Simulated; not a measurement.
# Simulated STM of W(100)-p(2x2)-Gd surface alloy

Aim: Tersoff-Hamann images and vacuum spectra of W(100)-p(2x2)-Gd surface alloy.

Calculated with an electronic-structure code; plane-wave DFT, LDA, built-in PAW, in the first sound run; inputs show where later runs differ.

### 1. The structure

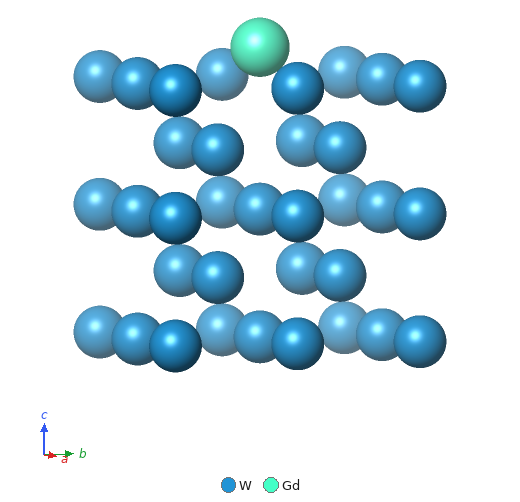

The cell as given, from the side, with the c axis up (tungsten blue, gadolinium teal). Some periodic images of atoms are drawn too.

The cell holds 20 atoms: 19 W and 1 Gd. Its edges and angles: a = 6.320 Å, b = 6.320 Å, c = 24.164 Å, α = 90.0°, β = 90.0°, γ = 90.0°. Vacuum lies along c.

### 2. Relaxation

The structure is relaxed first, because levels and dipoles at a surface follow the positions of the outer atoms.

The input, input.yaml:

```yaml
crystal:
  lattice:
    - [6.32, 0.0, 0.0]
    - [0.0, 6.32, 0.0]
    - [0.0, 0.0, 24.164]
  atoms:
    - { symbol: W, position: [0.0, 0.0, 0.3517629532] }
    - { symbol: W, position: [0.0, 0.5, 0.3517629532] }
    - { symbol: W, position: [0.5, 0.0, 0.3517629532] }
    - { symbol: W, position: [0.5, 0.5, 0.3517629532] }
    - { symbol: W, position: [0.25, 0.25, 0.4171494786] }
    - { symbol: W, position: [0.25, 0.75, 0.4171494786] }
    - { symbol: W, position: [0.75, 0.25, 0.4171494786] }
    - { symbol: W, position: [0.75, 0.75, 0.4171494786] }
    - { symbol: W, position: [0.0, 0.0, 0.482536004] }
    - { symbol: W, position: [0.0, 0.5, 0.482536004] }
    - { symbol: W, position: [0.5, 0.0, 0.482536004] }
    - { symbol: W, position: [0.5, 0.5, 0.482536004] }
    - { symbol: W, position: [0.25, 0.25, 0.5479225294] }
    - { symbol: W, position: [0.25, 0.75, 0.5479225294] }
    - { symbol: W, position: [0.75, 0.25, 0.5479225294] }
    - { symbol: W, position: [0.75, 0.75, 0.5479225294] }
    - { symbol: W, position: [0.0, 0.0, 0.6133090548] }
    - { symbol: W, position: [0.0, 0.5, 0.6133090548] }
    - { symbol: W, position: [0.5, 0.0, 0.6133090548] }
    - { symbol: Gd, position: [0.5, 0.5, 0.6482370468], spin: 7.0 }
magnetization:
  spin_polarized: true
kpoints:
  mp_grid: { grid: [5, 5, 1] }
hamiltonian:
  xc: lda
scf:
  occupations: { method: fermi_dirac, width: 0.1 }
  convergence: { dr2_threshold: 1.0e-08 }
efield:
  axis: 3
  dipole_correction: true
  ramp_position: 0.97
  ramp_width: 0.06
relax:
  f_tol: 0.015
  max_steps: 90
  constraints: [{ sites: [0, 1, 2, 3, 4, 5, 6, 7] }]
output:
  write_potential: true
  write_density: true
  volumetric_format: npy
```

Command:

```console
$ dft run input.yaml --threads 4 --pin off --max-ram 12288MiB --backend cpu --events-out ev --progress --plain --runs-dir out
```

Numbers of over 12 decimals in the logs are rounded to 6 here.

The program printed:

```text
Engine: dft, x86_64-unknown-linux-gnu
Pseudopotentials: kind: paw
Pseudopotential: W, paw, valence charge 14, recommended cutoff 420 eV (normal), W.paw
Pseudopotential: Gd, paw, valence charge 18, recommended cutoff 420 eV (normal), Gd.paw
Functional definition: SPW92
  exchange = slater_x
  correlation = pw_c
Crystal: 20 atoms, lattice volume = 965.168 Å³
Basis set: ecut = 420 eV, 18909 PW (Γ)
Bands: 175, of which v1, the nominal top of the filled ones, is band 142 counted from 1 (141 counted from 0)
Symmetry: 8 space group operations
k-points: 6 of 25
Non-local potential: W, projectors of the file, l = 0: 3, l = 1: 2, l = 2: 2, l = 3: 1
Non-local potential: Gd, projectors of the file, l = 0: 3, l = 1: 2, l = 2: 2, l = 3: 3
PAW form: soft (Blöchl's): semilocal exchange-correlation on the pseudo side does not see the compensation charge
PAW frozen core: W, regenerated for the run's functional, and the local potential with it (the file was generated under x = pbe(κ = 0.804, μ = 0.219515), c = pbe(β = 0.066725))
PAW frozen core: Gd, regenerated for the run's functional, and the local potential with it (the file was generated under x = pbe(κ = 0.804, μ = 0.219515), c = pbe(β = 0.066725))
PAW one-centre angular grid: W, 590 points (default); XC on 64 Gauss nodes
PAW one-centre angular grid: Gd, 590 points (default); XC on 64 Gauss nodes
Initial density: superposition of atomic densities (neutral atoms: chi_scale 0, normalization atom)
Starting moments: Σ|m| = 7 μB on 1 of 20 sites
Initial wavefunctions: pseudopotential atomic-orbital guess
Functional: x = slater, c = lda
SCF iter   1: F=—  HF=-201587.773706 eV  |F-HF|=—  |Δ(HF+E_count)|=         —  Δρ=2.26e-2 (↑2.19e-2 ↓2.26e-2)  dr2=1.55e2  dr2_m=1.33e-1  M=6.949 μB ∫|m|=7.014 μB  β_m=1.00  ethr=3.10e-3  p=-0.000 e·Å  D=-6.47e-8 V/Å  ΔV_dip=0.00 eV  dr2_dipole=6.39e-4  V_vac-E_F(+/−)=7.07/7.07 eV  ⟨swp⟩=10.3  Hψ=11157  notcnv=0
Mixer restart at iter 1: flushing history
efield: sawtooth ramp at fractional position 0.9700 (set: `efield.ramp_position`, or a place that a band, a saddle search or an elastic batch's reference lends), width 0.0600; the density the first Hamiltonian is built on has a dipole p = -0.000 e·Å; the dipole correction subtracts the counter field D = -6.47e-8 V/Å, which shifts the + side's vacuum level by +0.00 eV against the − side's; the planar-averaged density in the ramp window peaks in size at 1.4e-6 e/Å³
preconditioner: auto → LDOS  [metal: Δε(μ)=0.002 eV  Ē_g=5.204 eV  σ=0.100 eV  W_gap=0.01  n_scr=164 (ndim 8)  ℏωp=13.5 eV  f_vac=0.558  D(μ)=22.98/eV (n_scr^D=138)]
spin=Collinear: LDOS preconditioning applied to the charge; magnetization (m = ρ↑ − ρ↓) channel mixes plain (no charge-response kernel on spin).
SCF iter   2: F=—  HF=-201577.537518 eV  |F-HF|=—  |Δ(HF+E_count)|=    1.02e1  Δρ=1.42e-2 (↑1.42e-2 ↓1.40e-2)  dr2=6.20e1  dr2_m=6.37e-3  M=6.962 μB ∫|m|=7.040 μB  β_m=0.50  ethr=3.10e-3  p=0.103 e·Å  D=1.93e-2 V/Å  ΔV_dip=-0.47 eV  dr2_dipole=4.60e-2  V_vac-E_F(+/−)=5.55/6.02 eV  ⟨swp⟩=4.0  Hψ=3884  notcnv=0
density mixer auto → msr1: a metal under ldos (density of states about μ 1.96 of a free-electron gas's, 164 screened modes)
SCF iter   3: F=—  HF=-201572.762022 eV  |F-HF|=—  |Δ(HF+E_count)|=    4.78e0  Δρ=5.66e-3 (↑5.49e-3 ↓5.66e-3)  dr2=3.08e0  dr2_m=9.90e-2  M=7.061 μB ∫|m|=7.149 μB  β_m=0.59  ethr=3.10e-3  p=0.236 e·Å  D=4.43e-2 V/Å  ΔV_dip=-1.07 eV  dr2_dipole=1.04e0  V_vac-E_F(+/−)=3.21/4.28 eV  ⟨swp⟩=8.5  Hψ=8511  notcnv=0
SCF iter   4: F=—  HF=-201572.686610 eV  |F-HF|=—  |Δ(HF+E_count)|=   7.54e-2  Δρ=1.66e-3 (↑1.66e-3 ↓1.66e-3)  dr2=5.86e-1  dr2_m=1.14e-3  M=7.136 μB ∫|m|=7.221 μB  β_m=0.66  ethr=1.08e-3  p=0.194 e·Å  D=3.64e-2 V/Å  ΔV_dip=-0.88 eV  dr2_dipole=1.24e-1  V_vac-E_F(+/−)=3.67/4.55 eV  ⟨swp⟩=4.1  Hψ=3070  notcnv=0
SCF iter   5: F=—  HF=-201572.702631 eV  |F-HF|=—  |Δ(HF+E_count)|=   1.60e-2  Δρ=9.83e-4 (↑9.83e-4 ↓8.55e-4)  dr2=1.74e-1  dr2_m=9.22e-4  M=7.231 μB ∫|m|=7.321 μB  β_m=0.64  ethr=2.06e-4  p=0.193 e·Å  D=3.61e-2 V/Å  ΔV_dip=-0.87 eV  dr2_dipole=7.02e-2  V_vac-E_F(+/−)=3.59/4.46 eV  ⟨swp⟩=2.2  Hψ=2646  notcnv=0
SCF iter   6: F=—  HF=-201572.712290 eV  |F-HF|=—  |Δ(HF+E_count)|=   9.66e-3  Δρ=7.37e-4 (↑7.37e-4 ↓4.09e-4)  dr2=8.66e-2  dr2_m=9.94e-4  M=7.300 μB ∫|m|=7.398 μB  β_m=0.60  ethr=6.13e-5  p=0.184 e·Å  D=3.46e-2 V/Å  ΔV_dip=-0.84 eV  dr2_dipole=2.26e-2  V_vac-E_F(+/−)=3.61/4.44 eV  ⟨swp⟩=2.1  Hψ=3542  notcnv=0
SCF iter   7: F=—  HF=-201572.708965 eV  |F-HF|=—  |Δ(HF+E_count)|=   3.32e-3  Δρ=3.09e-4 (↑2.58e-4 ↓3.09e-4)  dr2=1.09e-2  dr2_m=3.50e-4  M=7.359 μB ∫|m|=7.461 μB  β_m=0.63  ethr=3.05e-5  p=0.175 e·Å  D=3.28e-2 V/Å  ΔV_dip=-0.79 eV  dr2_dipole=1.16e-3  V_vac-E_F(+/−)=3.70/4.49 eV  ⟨swp⟩=1.2  Hψ=2166  notcnv=0
SCF iter   8: F=—  HF=-201572.707837 eV  |F-HF|=—  |Δ(HF+E_count)|=   1.13e-3  Δρ=1.11e-4 (↑1.11e-4 ↓9.75e-5)  dr2=2.21e-3  dr2_m=2.21e-5  M=7.380 μB ∫|m|=7.484 μB  β_m=0.66  ethr=3.84e-6  p=0.169 e·Å  D=3.17e-2 V/Å  ΔV_dip=-0.77 eV  dr2_dipole=2.92e-4  V_vac-E_F(+/−)=3.76/4.53 eV  ⟨swp⟩=2.7  Hψ=3752  notcnv=0
SCF iter   9: F=—  HF=-201572.707924 eV  |F-HF|=—  |Δ(HF+E_count)|=   8.70e-5  Δρ=3.08e-5 (↑3.08e-5 ↓3.07e-5)  dr2=9.13e-5  dr2_m=2.19e-6  M=7.372 μB ∫|m|=7.475 μB  β_m=0.65  ethr=7.78e-7  p=0.171 e·Å  D=3.21e-2 V/Å  ΔV_dip=-0.77 eV  dr2_dipole=1.75e-6  V_vac-E_F(+/−)=3.74/4.51 eV  ⟨swp⟩=2.1  Hψ=3006  notcnv=0
SCF iter  10: F=—  HF=-201572.707931 eV  |F-HF|=—  |Δ(HF+E_count)|=   7.29e-6  Δρ=1.52e-5 (↑1.32e-5 ↓1.52e-5)  dr2=2.03e-5  dr2_m=5.81e-7  M=7.372 μB ∫|m|=7.473 μB  β_m=0.63  ethr=3.21e-8  p=0.171 e·Å  D=3.21e-2 V/Å  ΔV_dip=-0.78 eV  dr2_dipole=1.21e-7  V_vac-E_F(+/−)=3.74/4.51 eV  ⟨swp⟩=2.6  Hψ=3411  notcnv=0
SCF iter  11: F=—  HF=-201572.707930 eV  |F-HF|=—  |Δ(HF+E_count)|=   9.20e-7  Δρ=6.16e-6 (↑6.16e-6 ↓5.44e-6)  dr2=1.93e-6  dr2_m=1.50e-7  M=7.371 μB ∫|m|=7.472 μB  β_m=0.68  ethr=7.16e-9  p=0.171 e·Å  D=3.21e-2 V/Å  ΔV_dip=-0.78 eV  dr2_dipole=4.46e-9  V_vac-E_F(+/−)=3.74/4.51 eV  ⟨swp⟩=2.2  Hψ=3326  notcnv=0
SCF iter  12: F=—  HF=-201572.707930 eV  |F-HF|=—  |Δ(HF+E_count)|=   1.22e-7  Δρ=3.51e-6 (↑2.98e-6 ↓3.51e-6)  dr2=8.36e-7  dr2_m=5.25e-8  M=7.372 μB ∫|m|=7.473 μB  β_m=0.71  ethr=6.80e-10  p=0.171 e·Å  D=3.21e-2 V/Å  ΔV_dip=-0.78 eV  dr2_dipole=1.31e-7  V_vac-E_F(+/−)=3.74/4.51 eV  ⟨swp⟩=3.4  Hψ=4009  notcnv=0
[...]
SCF iter   6: F=—  HF=-201573.896554 eV  |F-HF|=—  |Δ(HF+E_count)|=   7.51e-7  Δρ=4.00e-6 (↑4.00e-6 ↓1.83e-6)  dr2=5.72e-7  dr2_m=3.13e-8  M=7.247 μB ∫|m|=7.406 μB  β_m=0.74  ethr=6.40e-10  p=0.191 e·Å  D=3.59e-2 V/Å  ΔV_dip=-0.87 eV  dr2_dipole=6.95e-8  V_vac-E_F(+/−)=3.66/4.52 eV  ⟨swp⟩=3.0  Hψ=4008  notcnv=0
SCF iter   7: F=—  HF=-201573.896554 eV  |F-HF|=—  |Δ(HF+E_count)|=   8.45e-8  Δρ=1.30e-6 (↑8.07e-7 ↓1.30e-6)  dr2=2.30e-8  dr2_m=6.75e-9  M=7.247 μB ∫|m|=7.406 μB  β_m=0.78  ethr=2.02e-10  p=0.191 e·Å  D=3.59e-2 V/Å  ΔV_dip=-0.87 eV  dr2_dipole=1.35e-10  V_vac-E_F(+/−)=3.66/4.52 eV  ⟨swp⟩=3.0  Hψ=4062  notcnv=0
SCF iter   8: F=—  HF=-201573.896554 eV  |F-HF|=—  |Δ(HF+E_count)|=   2.36e-9  Δρ=6.34e-7 (↑6.34e-7 ↓2.98e-7)  dr2=8.63e-9  dr2_m=5.46e-10  M=7.247 μB ∫|m|=7.406 μB  β_m=0.67  ethr=8.09e-12  p=0.191 e·Å  D=3.59e-2 V/Å  ΔV_dip=-0.87 eV  dr2_dipole=3.99e-10  V_vac-E_F(+/−)=3.66/4.52 eV  ⟨swp⟩=3.5  Hψ=5075  notcnv=0
SCF iter   9: F=-201573.896554 eV  HF=-201573.896554 eV  |F-HF|=4.28e-9  |Δ(HF+E_count)|=   4.28e-9  Δρ=2.73e-7 (↑1.18e-7 ↓2.73e-7)  dr2=3.63e-9  dr2_m=1.10e-10  M=7.247 μB ∫|m|=7.406 μB  ethr=3.04e-12  p=0.191 e·Å  D=3.59e-2 V/Å  ΔV_dip=-0.87 eV  dr2_dipole=8.39e-10  V_vac-E_F(+/−)=3.66/4.52 eV  ⟨swp⟩=7.4  Hψ=14181  notcnv=0
SCF 5 converged in 9 iterations: F = -201573.896554 eV  dr2 = 3.63e-9
relax step   5: F+E_penalty+E_count = -201573.89655409 eV  Δ(F+E_penalty+E_count) = -1.514e-3 eV  max|allowed force component| = 1.221e-2 eV/Å  Δτ_max = 0.0122 Å  (9 SCF iters, accepted)
NSCF: frozen V_eff on 6 k-points
the band table was solved once a step of the walk had ended and its energy, with any forces and stress, was formed, with the checks that follow a solve (8369 applications of the Hamiltonian). They found nothing against the state; the energy, forces and stress were not computed again (output.eigenvalues in the input reference)
WARN: The output density's exchange-correlation potential varies sharply where the density is thin. Do not read a vacuum level from v_tot or v_xc, or from such a field of the output density. On a cell that repeats whose density bears no net charge and no dipole along the vacuum's axis use v_es (v_loc + v_h of the components); under efield.dipole_correction with no amplitude use v_es + v_field, which holds any externa [...]
SCF converged after 9 iterations
Magnetization: 7.2467 μB (145.6233 up, 138.3767 down)
Absolute magnetization: 7.4102 μB (∫|ρ↑−ρ↓|, with the PAW one-centre terms)
Spin contamination: 1.0253 ħ² per cell (⟨S²⟩ above its minimum at these occupations)
Per-site moments (μB) at R_I (Å): [(-0.00636976, 1.128864), (0.00230521, 1.128864), (0.00230521, 1.128864), (0.00127482, 1.128864), (-0.000324374, 1.113143), (-0.000324374, 1.113143), (-0.000324374, 1.113143), (-0.000324374, 1.113143), (0.00178991, 1.119638), (0.000318673, 1.113143), (0.000318673, 1.113143), (-0.0059229, 1.124619), (-0.00221206, 1.072664), (-0.00221206, 1.072664), (-0.00221206, 1.072664), (-0.00221206, 1.072664), (-0.00735489, 1.078113), (0.026709, 1.072664), (0.026709, 1.072664), (6.977985, 1.269962)]
Free energy (F): -201573.896554 eV
Harris-Foulkes:  -201573.896554 eV  (|F-HF|=4.28e-9)
Internal energy: -201573.165360 eV  (E = F + TS)
E sigma→0 (E₀):  -201573.530957 eV
Entropy (-TS):   -0.731194 eV (-36.560 meV/atom)
Fermi energy:    4.717089 eV
Dipole field:    D = 0.035880 V/Å  (p = 0.191377 e·Å, saw-weighted, corrected)
Work function:   Φ+ = 3.6553 eV   Φ− = 4.5223 eV
Levels:          The Fermi level and band energies are counted from a zero that moves with the ramp; work functions are not
--- Per-component energies (eV) ---
  E_band       = -6386.651007
  E_kinetic    = 8934.943845
  E_local      = -348332.865542  (includes V_loc(G=0)·N_el)
  E_nonlocal   = 443.365392
  E_hartree    = 169956.209964
  E_xc         = -5242.243440
  E_vxc        = -4760.672073  (∫ρ·V_xc dr)
  E_paw        = -164134.487308  (= ΣΔE_a)
  E_vpaw       = -2587.952374  (= ΣTr[D̂ρ^β])
  E_aug_tail   = -0.001166  (compensation charges beyond the density's cutoff)
  E_efield     = 0.003433  (sawtooth field / dipole correction)
  E_vefield    = 4.107130  (∫n·V_field dr)
  E_ewald      = 136795.250522
  E_core_change = 6.658939  (= ΣΔE_core)
  E_smearing   = -0.731194  (= −TS)
  E_closure    = -0.000000  (closes the sum)
  Σ components = -201573.896554   (vs F -201573.896554, Δ=0.00e0)
--- Forces (eV/Å), atoms counted from 1 ---
  atom   1  W      0.00000000     0.00000000     2.07248616
  atom   2  W      0.00000000     0.00000000     1.87406188
  atom   3  W      0.00000000     0.00000000     1.87406188
  atom   4  W      0.00000000    -0.00000000     2.03716467
  atom   5  W      0.09825978     0.09825978    -1.96264854
  atom   6  W      0.09825978    -0.09825978    -1.96264854
  atom   7  W     -0.09825978     0.09825978    -1.96264854
  atom   8  W     -0.09825978    -0.09825978    -1.96264854
  atom   9  W     -0.00000000    -0.00000000    -0.00873781
  atom  10  W      0.00000000     0.00000000    -0.00423001
  atom  11  W     -0.00000000    -0.00000000    -0.00423001
  atom  12  W      0.00000000    -0.00000000     0.00675197
  atom  13  W     -0.00506204    -0.00506204     0.00002384
  atom  14  W     -0.00506204     0.00506204     0.00002384
  atom  15  W      0.00506204    -0.00506204     0.00002384
  atom  16  W      0.00506204     0.00506204     0.00002384
  atom  17  W     -0.00000000     0.00000000    -0.00101395
  atom  18  W     -0.00000000     0.00000000    -0.00422199
  atom  19  W      0.00000000     0.00000000    -0.00422199
  atom  20  Gd     0.00000000     0.00000000     0.01221486
  max |Σ_I F_I| component: 4.13e-4 eV/Å
--- Band table (eV; the first three rows and the last of 12) ---
  k-point 0 ↑: bands = [... 138 lower, 4.1848, 4.3978, 4.5174, 4.5174, 4.5580, 4.6792, 4.7202, 4.7290, ... 29 higher]
  k-point 1 ↑: bands = [... 138 lower, 4.2497, 4.2964, 4.4493, 4.4726, 4.5663, 4.6441, 4.6820, 4.9094, ... 29 higher]
  k-point 2 ↑: bands = [... 138 lower, 3.9935, 4.0413, 4.1687, 4.2545, 4.3462, 4.5335, 4.7147, 4.8489, ... 29 higher]
  k-point 5 ↓: bands = [... 138 lower, 4.5452, 4.5777, 4.6923, 4.7702, 4.8038, 4.8305, 4.9444, 5.1642, ... 29 higher]
--- Relaxed structure (5 steps of the walk, 5 accepted, 0 SCFs on fresh bases) ---
  F+E_penalty+E_count = -201573.89655409 eV   max|allowed force component| = 1.221e-2 eV/Å
  atoms:
    - { symbol: W, position: [0.0, 0.0, 0.3517629532] }
    - { symbol: W, position: [0.0, 0.500000, 0.3517629532] }
    - { symbol: W, position: [0.500000, 0.0, 0.3517629532] }
    - { symbol: W, position: [0.500000, 0.500000, 0.3517629532] }
    - { symbol: W, position: [0.250000, 0.250000, 0.4171494786] }
    - { symbol: W, position: [0.250000, 0.75, 0.4171494786] }
    - { symbol: W, position: [0.75, 0.250000, 0.4171494786] }
    - { symbol: W, position: [0.75, 0.75, 0.4171494786] }
    - { symbol: W, position: [-1.2008470598824544e-18, 0, 0.480919] }
    - { symbol: W, position: [-2.0588362458210716e-18, 0.500000, 0.479764] }
    - { symbol: W, position: [0.500000, 0, 0.479764] }
    - { symbol: W, position: [0.500000, 0.500000, 0.481796] }
    - { symbol: W, position: [0.249555, 0.249555, 0.546510] }
    - { symbol: W, position: [0.249555, 0.750445, 0.546510] }
    - { symbol: W, position: [0.750445, 0.249555, 0.546510] }
    - { symbol: W, position: [0.750445, 0.750445, 0.546510] }
    - { symbol: W, position: [-7.741636768966272e-18, 0, 0.602887] }
    - { symbol: W, position: [-8.731083080920648e-18, 0.500000, 0.601556] }
    - { symbol: W, position: [0.500000, 0, 0.601556] }
    - { symbol: Gd, position: [0.500000, 0.500000, 0.633983] }
```

It took 4.7 min on 4 threads of AMD EPYC 9R14 (Zen 4), shared host; peak memory 3.8 GiB; 18 min of CPU time.

Step by step:

```
step  energy less that of the first step (eV)  largest force component (eV/Å)
   1                                   0.0000                          2.6894
   2                                  -0.9236                          0.8700
   3                                  -1.1772                          0.2009
   4                                  -1.1871                          0.0600
   5                                  -1.1886                          0.0122
```

Forces are held to the 8 operations that the run works with; a distortion that breaks them can't arise in this run.

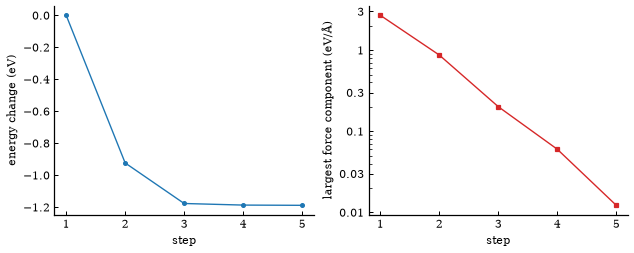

Energy and largest force along the relaxation.

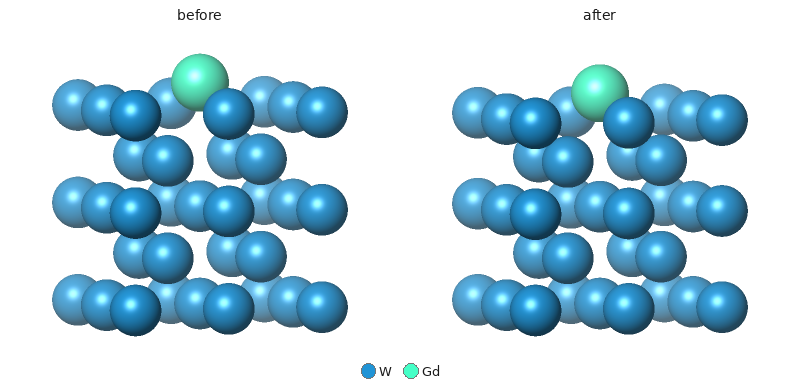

The structure before and after the relaxation, drawn at the same scale.

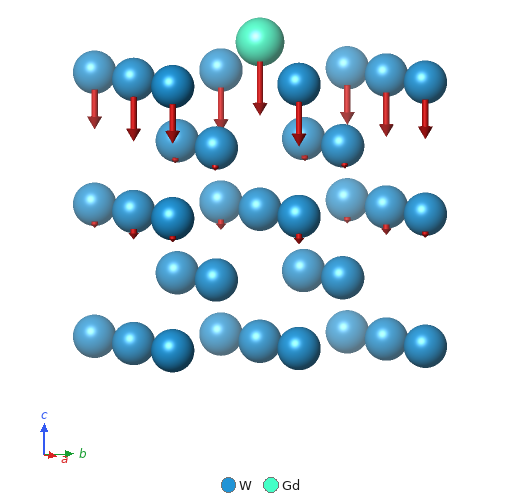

Displacements in the relaxation, exaggerated; the longest in the cell stands for 0.34 Å. Some periodic images of atoms are drawn too.

The atoms that moved most (Å):

```
atom      dx      dy      dz  length
Gd20   0.000   0.000  -0.344   0.344
 W18   0.000   0.000  -0.284   0.284
 W19   0.000   0.000  -0.284   0.284
 W17   0.000   0.000  -0.252   0.252
 W11   0.000   0.000  -0.067   0.067
 W10   0.000   0.000  -0.067   0.067
  W9   0.000   0.000  -0.039   0.039
 W13  -0.003  -0.003  -0.034   0.034
```

Numbers from this step:

```yaml
energy_at_zero_smearing: -201573.5310 eV
total_moment: 7.247 μB
work_function_upper_face: 3.655 eV
work_function_lower_face: 4.522 eV
dipole_along_the_normal: 0.1914 e·Å
step_between_the_vacuum_levels: -0.8670 eV
```

Site moment by atom:

```
atom  site moment (μB)
  W1             -0.01
  W2              0.00
  W3              0.00
  W4              0.00
  W5              0.00
  W6              0.00
  W7              0.00
  W8              0.00
  W9              0.00
 W10              0.00
 W11              0.00
 W12             -0.01
 W13              0.00
 W14              0.00
 W15              0.00
 W16              0.00
 W17             -0.01
 W18              0.03
 W19              0.03
Gd20              6.98
```

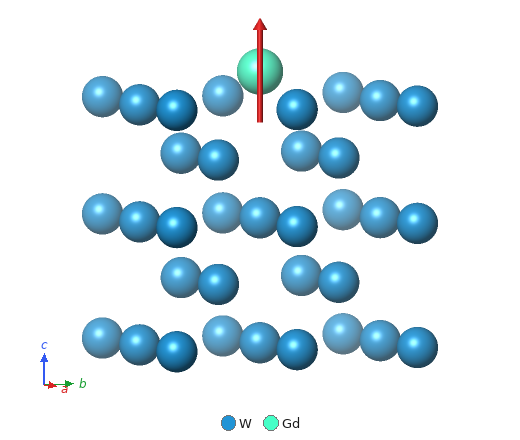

Site moment as arrows, the longest 6.98 μB. Up and down stand for the sign. Arrows give size and sign along the axis of quantisation, drawn up and down the page. Some periodic images of atoms are drawn too.

The relaxation took 5 steps and lowered the energy by 1.2 eV; the largest force on the free atoms ends at 0.012 eV/Å.

The work function of the upper face is 3.66 eV.

(Part 1 of 3 ends here.)

[Logs are printed without paths, hosts, clocks, repeated set-up lines and the standing remarks that a program may print on its own settings, such as how far it seeks lower states.]

[Hosts, paths, dates, database ids (printed as entryN), source tags and the programs' standing remarks are cut or masked in the printed files.]
